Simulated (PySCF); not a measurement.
# HF/cc-pVTZ run of [NH4]+ (SMILES [NH4+])

What is the vertical singlet–triplet gap of [NH4]+ at HF/cc-pVTZ? Input form: a Python script.

The calculation is run with PySCF 2.14.0.

## 1. Starting point

The species is [NH4]+ (5 atoms), meant as a singlet with charge +1. As SMILES, `[NH4+]`. The shape is that of a PBE0-D4/def2-TZVP optimisation.

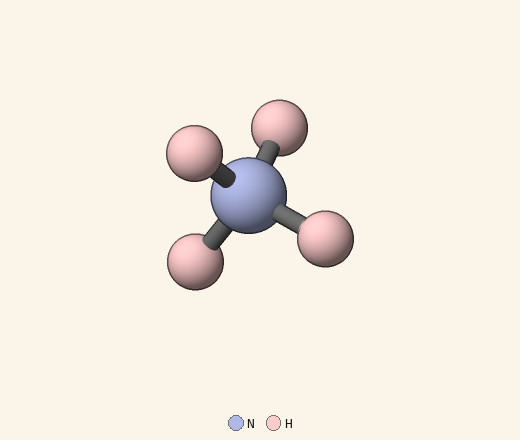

Viewed from a chosen angle; nitrogen light blue, hydrogen pink.

## 2. A single-point energy at HF/cc-pVTZ

File calc.py:

```python
from pyscf import gto

molecule = gto.M(
    atom='''
N        0.000010       0.000010       0.000000
H        0.453330      -0.447860       0.801010
H       -0.972430       0.216180       0.235210
H        0.023940      -0.633460      -0.803650
H        0.495160       0.865130      -0.232580
''',
    verbose=3,
    max_memory=1860,
    charge=1,
    basis='cc-pvtz',
)

myscf = molecule.RHF()
myscf.conv_tol = 1e-10
myscf.kernel()
if not myscf.converged:
    myscf = myscf.newton().run(myscf.mo_coeff, myscf.mo_occ)

energy = myscf.e_tot
print('Final energy', energy)
```

Launch:

```sh
OMP_NUM_THREADS=1 python calc.py
```

The program printed:

```text
converged SCF energy = -56.5640912413727
Final energy -56.564091241372736
```

Wall time 1.3 s (1 thread of Arm Neoverse V1, shared host); peak memory 0.17 GiB.

## 3. The triplet, same level

File calc.py:

```python
from pyscf import gto, scf

system = gto.Mole()
system.atom = '''
N      0.000010     0.000010     0.000000
H      0.453330    -0.447860     0.801010
H     -0.972430     0.216180     0.235210
H      0.023940    -0.633460    -0.803650
H      0.495160     0.865130    -0.232580
'''
system.charge = 1
system.spin = 2
system.verbose = 3
system.basis = 'cc-pvtz'
system.max_memory = 1860
system.build()

calc0 = scf.UHF(system)
calc0.conv_tol = 1e-10
calc0.kernel()
if not calc0.converged:
    calc0 = calc0.newton().run(calc0.mo_coeff, calc0.mo_occ)

etot = calc0.e_tot
print(f'total energy: {etot:.8f} hartree')
```

Launch:

```sh
OMP_NUM_THREADS=1 python calc.py
```

The program printed:

```text
WARN: HOMO 0.0656098769274447 >= LUMO -0.604675940930111

WARN: HOMO -0.447940857991487 >= LUMO -0.764100502121059

WARN: HOMO -0.414033929185013 >= LUMO -0.599544810070318

WARN: HOMO -0.411662589771398 >= LUMO -0.575518166615206

WARN: HOMO -0.412540664982163 >= LUMO -0.573196285435413

WARN: HOMO -0.41342345905398 >= LUMO -0.570857561097304

WARN: HOMO -0.414204797739087 >= LUMO -0.56838068061778

WARN: HOMO -0.4146162116557 >= LUMO -0.566625936941085

WARN: HOMO -0.414719588970984 >= LUMO -0.56647166149032

WARN: HOMO -0.414278640536125 >= LUMO -0.566927947021403

WARN: HOMO -0.414914392499494 >= LUMO -0.56638381550872

WARN: HOMO -0.414927969837311 >= LUMO -0.563832431436294

WARN: HOMO -0.415200430405454 >= LUMO -0.55928093025827

WARN: HOMO -0.41574714907561 >= LUMO -0.560846920302714

WARN: HOMO -0.415300130736341 >= LUMO -0.564004343529819

WARN: HOMO -0.415672270134356 >= LUMO -0.561284156106771

WARN: HOMO -0.415618193458799 >= LUMO -0.563290995451089

WARN: HOMO -0.415601710003042 >= LUMO -0.563167926724534

WARN: HOMO -0.415619282850624 >= LUMO -0.563012337446034

WARN: HOMO -0.415621134096353 >= LUMO -0.563005638890838

WARN: HOMO -0.415622741663025 >= LUMO -0.562988645150694

WARN: HOMO -0.415622998734541 >= LUMO -0.562978265200355

WARN: HOMO -0.415621598839824 >= LUMO -0.562981502265048

WARN: HOMO -0.415621213074774 >= LUMO -0.562986414889755

WARN: HOMO -0.415621430603625 >= LUMO -0.562978429130178

WARN: HOMO -0.41562334985314 >= LUMO -0.562977282761038

WARN: HOMO -0.415624274915489 >= LUMO -0.562972680984577

WARN: HOMO -0.415624345279184 >= LUMO -0.562972493336398

converged SCF energy = -56.0383723466852  <S^2> = 2.0084998  2S+1 = 3.0056612
total energy: -56.03837235 hartree
```

Wall time 3.3 s (1 thread of Arm Neoverse V1, shared host); peak memory 0.15 GiB.

## 4. Summary of results

Level: HF/cc-pVTZ.

| quantity | value |
| --- | --- |
| singlet: total energy | -56.56409 Eh |
| singlet: HOMO energy | -27.19 eV |
| singlet: LUMO energy | -3.11 eV |
| singlet: HOMO–LUMO gap | 24.08 eV |
| triplet: total energy | -56.03837 Eh |
| triplet: HOMO energy (highest over α and β) | -11.31 eV |
| triplet: ⟨S²⟩ | 2.008 |
| vertical energy of the triplet above the singlet | 14.306 eV |

In words: At this shape the triplet lies 14.31 eV (1380 kJ/mol) above the singlet.
